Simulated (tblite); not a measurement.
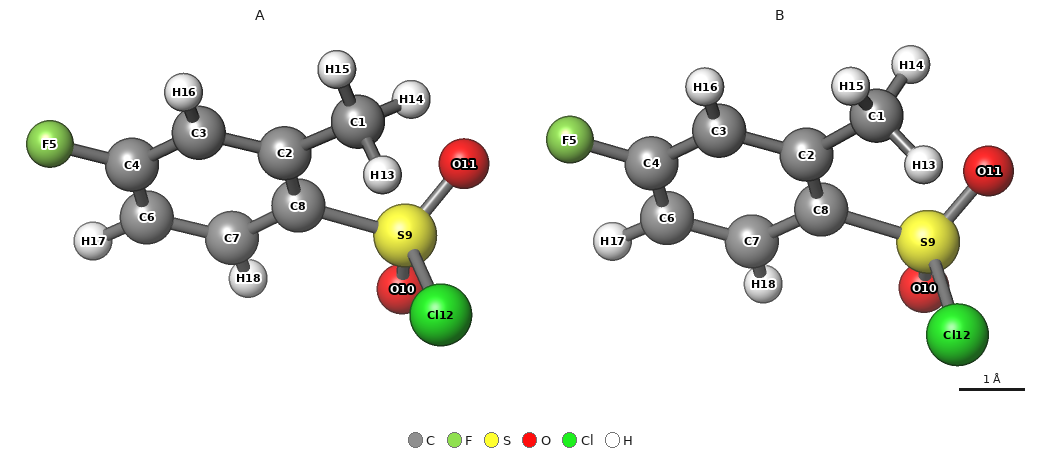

Two geometries of C₇H₆ClFO₂S, drawn at one scale. One is the start of a relaxation, the other its converged end. Style: ball-and-stick. Shown from a free direction.

All numbers below come from tblite 0.8.0, GFN2-xTB geometry optimisation, gas phase. 

Which one is relaxed?

Structure A is the relaxed one. The energy falls by 0.181 eV in 88 geometry steps. The atom that moves furthest after the best rigid fit is H14 (0.63 Å). Largest moves by element: H 0.63 Å, Cl 0.34 Å, O 0.25 Å, S 0.11 Å, C 0.10 Å, F 0.07 Å. Near-neighbour distances that change, for instance: C2–C3 1.420 → 1.392 Å, C7–C8 1.407 → 1.380 Å, S9–O10 1.446 → 1.426 Å, C7–H18 1.097 → 1.078 Å. Among the angles between lasting bonds that change: C1–C2–C3 118.0° → 121.4°, O10–S9–O11 121.8° → 118.6°, C6–C7–H18 118.6° → 121.8°. Among other motions, torsion angles change about C1–C2 by about 30°. Cost: 0.98 s on 1 thread of Arm Neoverse V1 (shared host).
